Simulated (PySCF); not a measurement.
Input

```
{"job": {"kind": "nmr", "xc": "PBE0", "basis": "pcSseg-1"}, "charge": 0, "multiplicity": 1}
Si     4.244221    -0.521500    -0.898325
O      2.828450    -0.448393    -0.132813
Si     1.771107    -0.020280     1.017507
N      0.245592    -0.164560     0.263083
C     -1.011330     0.100858     0.917650
C     -2.010821     0.694852    -0.048961
C     -2.891727    -0.210432    -0.856817
C     -3.477653     0.617993     0.245834
H      4.225751     0.502224    -1.941041
H      5.317931    -0.277637     0.064417
H      4.307301    -1.873650    -1.449758
H      1.980322     1.378530     1.393801
H      2.023506    -0.923962     2.148765
H      0.142404    -0.775012    -0.533692
H     -0.813812     0.802248     1.732130
H     -1.433396    -0.813275     1.361304
H     -1.645855     1.590997    -0.534776
H     -2.808952    -1.275315    -0.697558
H     -3.115986     0.058465    -1.877709
H     -3.784472     0.115841     1.150871
H     -4.101501     1.458949    -0.014975
```

Launched as:

```sh
OMP_NUM_THREADS=1 python probes_run.py task.json out
```

Geometry: GFN2-xTB.

Computed with PBE0/pcSseg-1, SCF density, gas phase, non-relativistic in PySCF 2.14.0.

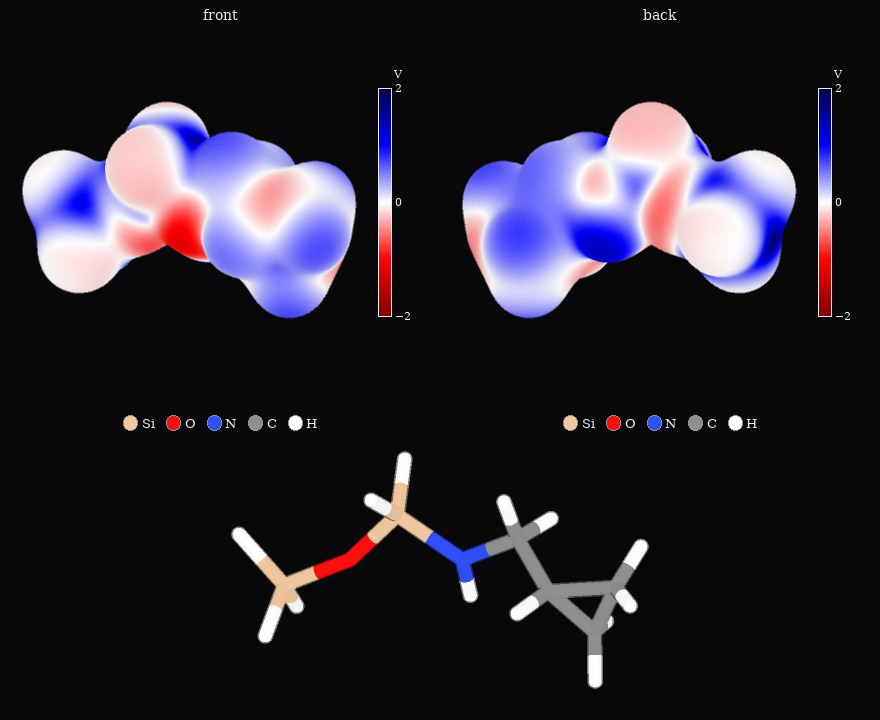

C$_{4}$H$_{13}$NOSi$_{2}$ (SMILES [SiH3]O[SiH2]NCC1CC1). The electrostatic potential painted on the density surface at 0.002 e/bohr³, seen from the front and from behind; red is negative and blue positive. The bare structure is drawn below in the same view.

### Describe the electrostatic potential map.

The most negative region (about −1.1 V) lies over N4, the most positive (about +1.5 V) over Si1 and Si3. N4 is a likely acceptor of a hydrogen bond.

Time and hardware: the PBE0/pcSseg-1 NMR shielding run behind this (21 atoms in its input) needed 53 s of wall time on one thread of Arm Neoverse V1, with a peak memory of 0.96 GiB. The host was shared with other jobs.
